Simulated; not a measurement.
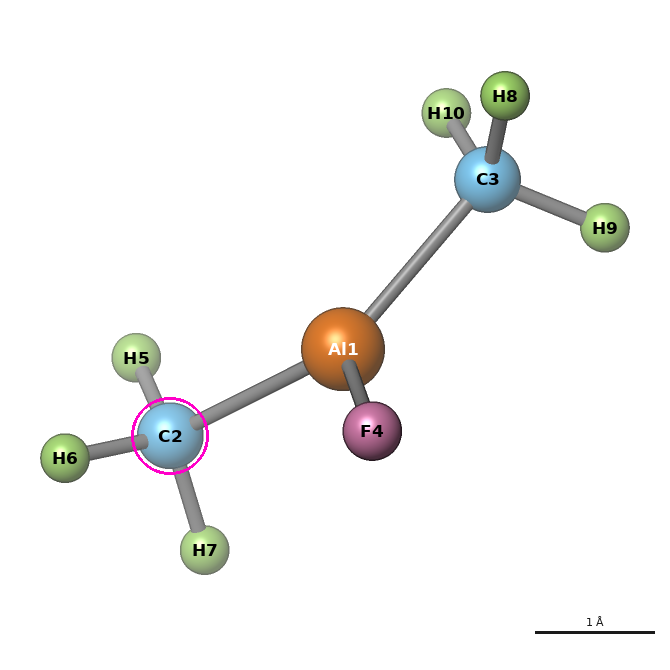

Orthographic view. Depth is shown by fading: the farther an atom, the more it takes the colour of the background. Computed geometry: PBE0-D4/def2-TZVP optimisation.

> Name the neighbours of the circled atom.

The circled atom is C2; it is bonded to Al1, H5, H6, H7.

> Which atom is nearest the viewer?

F4, 2.1 Å in front of the mean position.

> Of C3 and H8, which is nearer the viewer?

H8; the bond to C3 points away from the viewer, so it looks shorter than its 1.09 Å.

> What is the shortest path along bonds from the circled atom to H9?

C2–Al1–C3–H9, 3 bonds; through space the two are 4.07 Å apart.

The PBE0-D4/def2-TZVP relaxation behind this (10 atoms in its input) took 34 s of wall time on 8 threads of Arm Neoverse V1. The host was shared, so the time is rough. The program was a development build.
